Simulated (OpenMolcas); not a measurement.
# CH2 (SMILES [CH2]), step by step

We compute a series of 9 runs (ROHF/6-31G, CASSCF(6,6)/6-31G, CASPT2(6,6)/6-31G, CASPT2[IPEA 0](6,6)/6-31G, SC-NEVPT2(6,6)/6-31G, PC-NEVPT2(6,6)/6-31G, MC-PDFT[tPBE](6,6)/6-31G, MRCI(6,6)/6-31G, and more) of CH2. 

The calculation is run with OpenMolcas 26.06.

### 1 The molecule

CH2 has 3 atoms, charge 0, and is taken as a triplet. As SMILES, `[CH2]`. The C1–H2 distance was set to 1.593 Å, away from the relaxed value. At this shape a bond of the SMILES string is far longer than usual.

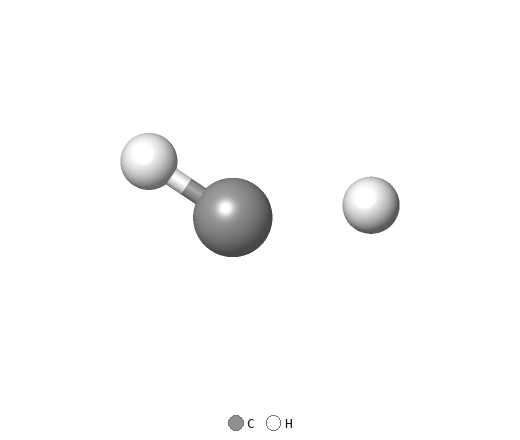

Viewed from a chosen angle; carbon grey, hydrogen white.

### 2 The energy at ROHF/6-31G (run 1)

step1.inp

```
>>> EXPORT MOLCAS_PRINT=2

&GATEWAY
 BasLib = $CurrDir
 Coord
 3
 angstrom
 C       -0.032417      -0.675181      -0.088509
 H        0.548430       0.731710       0.380840
 H       -0.903267      -0.994511      -0.605249
 Basis = 6-31G
 Group = NoSym

&SEWARD

&SCF
 UHF
 Spin = 3
 PrOrbitals = 1 1

&RASSCF
 FileOrb = $Project.UnaOrb
 Spin = 3
 Nactel = 2 0 0
 Inactive = 3
 Ras2 = 2
 OutOrbitals = Canonical
 OrbListing = Nothing
```

The basis set 6-31G is read from a file made from the Basis Set Exchange's data (not shown).

On the command line:

```console
$ export MOLCAS_MEM=1860
$ pymolcas step1.inp > step1.log
```

The log of the run, shortened:

```text
--- Start Module: gateway ---
[...]
--- Stop Module: gateway /rc=_RC_ALL_IS_WELL_ ---
[...]
      Basis functions           13
[...]
--- Start Module: scf ---
[...]
       Convergence after  18 Iterations
[...]
::    Total SCF energy                                -38.8290859008
[...]
      Total spin, S                                     1.0566007034
[...]
--- Stop Module: scf /rc=_RC_ALL_IS_WELL_ ---
[...]
--- Start Module: rasscf ---
[...]
      Number of active orbitals                  2
[...]
      Spin quantum number                      1.0
[...]
      Active orbitals                            2
[...]
      Number of CSFs                             1
[...]
      Number of root(s) required                 1
[...]
      Convergence after 10 iterations
[...]
      printout of CI-coefficients larger than  0.05 for root  1
      energy=     -38.821120
      conf/sym  11     Coeff  Weight
             1  uu   1.00000 1.00000
      Natural orbitals and occupation numbers for root  1
      sym 1:   1.000000   1.000000
      ************************************************************************************************************************
      *                                                    Final results                                                     *
[...]
::    RASSCF root number  1 Total energy:    -38.82111996
[...]
      Total electronic charge=    8.000000
      Total            charge=   -0.000000
[...]
      Dipole Moment (debye):
      Origin of the operator (angstrom)=   -0.0533   -0.5970   -0.0919
                   X= -5.4671E-01               Y=  1.1725E-01               Z= -2.9122E-01           Total=  6.3044E-01
      Quadrupole Moment (debye*angstrom):
[...]
--- Stop Module: rasscf /rc=_RC_ALL_IS_WELL_ ---
[...]
```

Wall time 5.4 s (1 thread of Intel Xeon Platinum 8259CL at 2.50GHz (Skylake/Cascade Lake), shared host); peak memory 0.37 GiB.

### 3 The energy at CASSCF(6,6)/6-31G (run 2)

step2.inp

```
* CH2 CASSCF

&GATEWAY
  BasLib = $CurrDir
  Coord
  3
  angstrom
  C       -0.032417      -0.675181      -0.088509
  H        0.548430       0.731710       0.380840
  H       -0.903267      -0.994511      -0.605249
  Basis = 6-31G
  Group = NoSym

&SEWARD

&RASSCF
  FileOrb = $CurrDir/step1.RasOrb
  Spin = 3
  Nactel = 6 0 0
  Inactive = 1
  Ras2 = 6
  OrbListing = Nothing
  OrbAppear = Compact
```

The basis set 6-31G is read from a file made from the Basis Set Exchange's data (not shown).

On the command line:

```console
$ export MOLCAS_MEM=1860
$ pymolcas step2.inp > step2.log
```

The log of the run, shortened:

```text
--- Start Module: gateway ---
[...]
--- Stop Module: gateway /rc=_RC_ALL_IS_WELL_ ---
--- Start Module: seward ---
[...]
      Basis functions           13
--- Stop Module: seward /rc=_RC_ALL_IS_WELL_ ---
[...]
--- Start Module: rasscf ---
[...]
      Number of active orbitals                  6
[...]
      Spin quantum number                      1.0
[...]
      Active orbitals                            6
[...]
      Number of CSFs                           189
[...]
      Number of root(s) required                 1
[...]
      Convergence after 10 iterations
[...]
      printout of CI-coefficients larger than  0.05 for root  1
      energy=     -38.881229
      conf/sym  111111     Coeff  Weight
             1  22uu00  -0.96367 0.92866
            13  2uduu0   0.05295 0.00280
            19  202uu0   0.06597 0.00435
            29  2uudu0  -0.08274 0.00685
            30  2uuud0  -0.06162 0.00380
            56  2u0u20  -0.07356 0.00541
[...]
      Natural orbitals and occupation numbers for root  1
      sym 1:   1.979015   1.901349   0.999030   1.000000   0.100309   0.020298
      ************************************************************************************************************************
      *                                                    Final results                                                     *
[...]
::    RASSCF root number  1 Total energy:    -38.88122879
[...]
      Total electronic charge=    8.000000
      Total            charge=   -0.000000
[...]
      Dipole Moment (debye):
      Origin of the operator (angstrom)=   -0.0533   -0.5970   -0.0919
                   X= -4.8926E-01               Y=  1.2604E-01               Z= -2.5841E-01           Total=  5.6748E-01
      Quadrupole Moment (debye*angstrom):
[...]
--- Stop Module: rasscf /rc=_RC_ALL_IS_WELL_ ---
[...]
```

Run time: 4.2 s. Hardware: 1 thread of Intel Xeon Platinum 8259CL at 2.50GHz (Skylake/Cascade Lake), shared host; peak memory 0.37 GiB.

Runs 3 to 5 aren't shown in full; the table further down has their settings and results.

### 4 A single-point energy at PC-NEVPT2(6,6)/6-31G (run 6)

step6.inp

```
>>> EXPORT MOLCAS_PRINT=2

&GATEWAY
  BasLib = $CurrDir
  Coord
  3
  angstrom
  C       -0.032417      -0.675181      -0.088509
  H        0.548430       0.731710       0.380840
  H       -0.903267      -0.994511      -0.605249
  Basis = 6-31G
  Group = NoSym

&SEWARD

&RASSCF
  FileOrb = $CurrDir/step2.RasOrb
  Spin = 3
  Nactel = 6 0 0
  Inactive = 1
  Ras2 = 6
  OrbListing = Nothing
  OrbAppear = Compact

&CASPT2
  PC-NEVPT2
  Frozen = 1
```

The basis set 6-31G is read from a file made from the Basis Set Exchange's data (not shown).

On the command line:

```console
$ export MOLCAS_MEM=1860
$ pymolcas step6.inp > step6.log
```

The log of the run, shortened:

```text
--- Start Module: gateway ---
[...]
--- Stop Module: gateway /rc=_RC_ALL_IS_WELL_ ---
[...]
      Basis functions           13
[...]
--- Start Module: rasscf ---
[...]
      Number of active orbitals                  6
[...]
      Spin quantum number                      1.0
[...]
      Active orbitals                            6
[...]
      Number of CSFs                           189
[...]
      Number of root(s) required                 1
[...]
      Convergence after  4 iterations
[...]
      printout of CI-coefficients larger than  0.05 for root  1
      energy=     -38.881229
      conf/sym  111111     Coeff  Weight
             1  22uu00  -0.96367 0.92866
            13  2uduu0   0.05295 0.00280
            19  202uu0   0.06597 0.00435
            29  2uudu0  -0.08274 0.00685
            30  2uuud0  -0.06162 0.00380
            56  2u0u20  -0.07356 0.00541
[...]
      Natural orbitals and occupation numbers for root  1
      sym 1:   1.979015   1.901349   0.999030   1.000000   0.100309   0.020297
      ************************************************************************************************************************
      *                                                    Final results                                                     *
[...]
::    RASSCF root number  1 Total energy:    -38.88122879
[...]
      Total electronic charge=    8.000000
      Total            charge=   -0.000000
[...]
      Dipole Moment (debye):
      Origin of the operator (angstrom)=   -0.0533   -0.5970   -0.0919
                   X= -4.8926E-01               Y=  1.2605E-01               Z= -2.5841E-01           Total=  5.6748E-01
      Quadrupole Moment (debye*angstrom):
[...]
--- Stop Module: rasscf /rc=_RC_ALL_IS_WELL_ ---
--- Start Module: caspt2 ---
[...]
 ###    WARNING: User changed nr of frozen orbitals.                         ###
 ###############################################################################
[...]
      E2 (Variational):          -0.0230744033
[...]
      E2 (Variational):          -0.0223582827
      Total energy:             -38.9035870680
[...]
      Reference weight:           0.99124
[...]
::    PC-NEVPT2 Root  1     Total energy:    -38.90430319
[...]
--- Stop Module: caspt2 /rc=_RC_ALL_IS_WELL_ ---
[...]
```

Wall time 3.3 s (1 thread of Intel Xeon Platinum 8259CL at 2.50GHz (Skylake/Cascade Lake), shared host); peak memory 0.37 GiB.

Runs 7 to 8 aren't shown in full; the table further down has their settings and results.

### 5 The energy at MRACPF(6,6)/6-31G (run 9)

step9.inp

```
&GATEWAY
 BASLIB
 $CurrDir
 COORD
 3
 angstrom
 C       -0.032417      -0.675181      -0.088509
 H        0.548430       0.731710       0.380840
 H       -0.903267      -0.994511      -0.605249
 BASIS
 6-31G
 GROUP
 NoSym

&SEWARD

&RASSCF
 FILEORB
 $CurrDir/step2.RasOrb
 SPIN
 3
 NACTEL
 6 0 0
 INACTIVE
 1
 RAS2
 6
 ORBLISTING
 Nothing
 ORBAPPEAR
 Compact

&MOTRA
 LUMORB
 FROZEN
 1

&GUGA
 ELECTRONS
 6
 SPIN
 3
 INACTIVE
 0
 ACTIVE
 6
 CIALL
 1

&MRCI
 ACPF
```

The basis set 6-31G is read from a file made from the Basis Set Exchange's data (not shown).

On the command line:

```console
$ export MOLCAS_MEM=1860
$ pymolcas step9.inp > step9.log
```

The log of the run, shortened:

```text
--- Start Module: gateway ---
[...]
--- Stop Module: gateway /rc=_RC_ALL_IS_WELL_ ---
[...]
      Basis functions           13
[...]
      Number of active orbitals                  6
[...]
      Spin quantum number                      1.0
[...]
      Active orbitals                            6
[...]
      Number of CSFs                           189
[...]
      Number of root(s) required                 1
[...]
      Convergence after  4 iterations
[...]
      printout of CI-coefficients larger than  0.05 for root  1
      energy=     -38.881229
      conf/sym  111111     Coeff  Weight
             1  22uu00  -0.96367 0.92866
            13  2uduu0   0.05295 0.00280
            19  202uu0   0.06597 0.00435
            29  2uudu0  -0.08274 0.00685
            30  2uuud0  -0.06162 0.00380
            56  2u0u20  -0.07356 0.00541
[...]
      Natural orbitals and occupation numbers for root  1
      sym 1:   1.979015   1.901349   0.999030   1.000000   0.100309   0.020297
      ************************************************************************************************************************
      *                                                    Final results                                                     *
[...]
::    RASSCF root number  1 Total energy:    -38.88122879
[...]
      Dipole Moment (debye):
      Origin of the operator (angstrom)=   -0.0533   -0.5970   -0.0919
                   X= -4.8926E-01               Y=  1.2605E-01               Z= -2.5841E-01           Total=  5.6748E-01
      Quadrupole Moment (debye*angstrom):
[...]
      *** WARNING: Default frozen orbitals is overwritten by user input.
      *** Default values:   1
[...]
--- Start Module: guga ---
[...]
--- Stop Module: guga /rc=_RC_ALL_IS_WELL_ ---
--- Start Module: mrci ---
[...]
       USE THE DEFAULT ACPF G-VALUE GFAC=  0.33333333333333331
[...]
    MR ACPF CALCULATION.
[...]
            REFERENCE CI ENERGY:   -38.88122879
[...]
        ACPF CORRELATION ENERGY:    -0.03014207
                    ACPF ENERGY:   -38.91137085
[...]
      Total electronic charge=    8.000000
      Total            charge=    0.000000
[...]
  ACPF State   1     Total energy:    -38.91137085
[...]
--- Stop Module: mrci /rc=_RC_ALL_IS_WELL_ ---
[...]
```

It took 4.5 s on 1 thread of Intel Xeon Platinum 8259CL at 2.50GHz (Skylake/Cascade Lake), shared host; peak memory 0.37 GiB.

### 6 The series

| run | level | active rule | inactive | energy (Eh) | dipole moment (D) of the reference | wall time |
| --- | --- | --- | --- | --- | --- | --- |
| 1 | ROHF/6-31G | – | – | -38.821120 | 0.63 | 5.4 s |
| 2 | CASSCF(6,6)/6-31G | full valence | 1 | -38.881229 | 0.57 | 4.2 s |
| 3 | CASPT2(6,6)/6-31G | full valence | 1 | -38.906598 | 0.57 | 3.9 s |
| 4 | CASPT2[IPEA 0](6,6)/6-31G | full valence | 1 | -38.907988 | 0.57 | 4.5 s |
| 5 | SC-NEVPT2(6,6)/6-31G | full valence | 1 | -38.903587 | 0.57 | 3.9 s |
| 6 | PC-NEVPT2(6,6)/6-31G | full valence | 1 | -38.904303 | 0.57 | 3.3 s |
| 7 | MC-PDFT[tPBE](6,6)/6-31G | full valence | 1 | -38.998858 | 0.57 | 3.3 s |
| 8 | MRCI(6,6)/6-31G | full valence | 1 | -38.911048 | 0.57 | 3.3 s |
| 9 | MRACPF(6,6)/6-31G | full valence | 1 | -38.911371 | 0.57 | 4.5 s |

### 7 Results

```
                                                quantity         value
                  run 9, MRACPF(6,6)/6-31G: total energy  -38.91137 Eh
run 9, MRACPF(6,6)/6-31G: dipole moment (CASSCF density)        0.57 D
```

**Reading.** Below the ROHF energy at the same shape and in the same basis (6-31G): CASSCF(6,6) -60.1 mEh; CASPT2(6,6) -85.5 mEh; CASPT2[IPEA 0](6,6) -86.9 mEh; SC-NEVPT2(6,6) -82.5 mEh; PC-NEVPT2(6,6) -83.2 mEh; MRCI(6,6) -89.9 mEh. Active-space methods hold only the correlation inside their space unless a perturbation or CI step follows. All runs together took 36 s, the longest 5.4 s.
